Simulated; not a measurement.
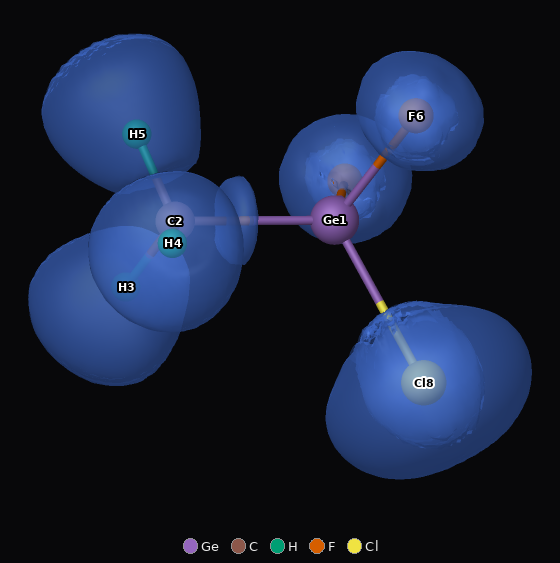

CH$_{3}$ClF$_{2}$Ge. Isosurface of the electron localisation function at 0.8 (blue), seen at a tilt. Core shells and regions of very low density are left out.

Level of theory: RKS PBE0-D4/def2-SVP.

Input

```
crystal:
  periodic: [false, false, false]
  atoms:
    - { symbol: Ge, position_ang: [0.0, 0.0, 0.0] }
    - { symbol: C, position_ang: [0.0, 0.0, 1.96] }
    - { symbol: H, position_ang: [-0.9996, -0.3092, 2.3305] }
    - { symbol: H, position_ang: [0.7676, -0.7111, 2.3305] }
    - { symbol: H, position_ang: [0.232, 1.0203, 2.3305] }
    - { symbol: F, position_ang: [1.5842, 0.0, -0.5594] }
    - { symbol: F, position_ang: [-0.7913, 1.3709, -0.5594] }
    - { symbol: Cl, position_ang: [-1.0456, -1.8115, -0.7393] }
basis:
  gaussian: { orbitals: def2-SVP }
hamiltonian:
  xc: pbe0
  dispersion: d4
relax:
  f_tol: 0.02
  max_steps: 40
output:
  orbitals: {}
```

Command:

```sh
dft run input.yaml --threads 4 --pin off --max-ram 5120MiB --backend cpu --events-out ev --progress --plain --runs-dir out
```

The fields are those of the run's last geometry, not of the input's.

### Describe the localisation domains.

The surface consists of one region between bonded C–Ge atoms (shared pairs), three regions around hydrogen nuclei, one region wrapped around Cl (its valence shell) and two regions wrapped around F (the valence shell of each).

Values along some short contacts:
Ge–F (1.72 Å): the ELF peaks at about 0.80 in the valence shell of F, 0.5 Å from its nucleus, and is about 0.25 at the midpoint. C–Ge (1.91 Å): the ELF peaks at about 0.90 in the valence shell of C, 0.6 Å from its nucleus, and is about 0.65 at the midpoint.

Timing: the PBE0-D4/def2-SVP relaxation behind this (8 atoms in its input) needed 23 s on 4 threads of Arm Neoverse V1, with a peak memory of 0.26 GiB. The host was shared with other jobs. The program was a development build.
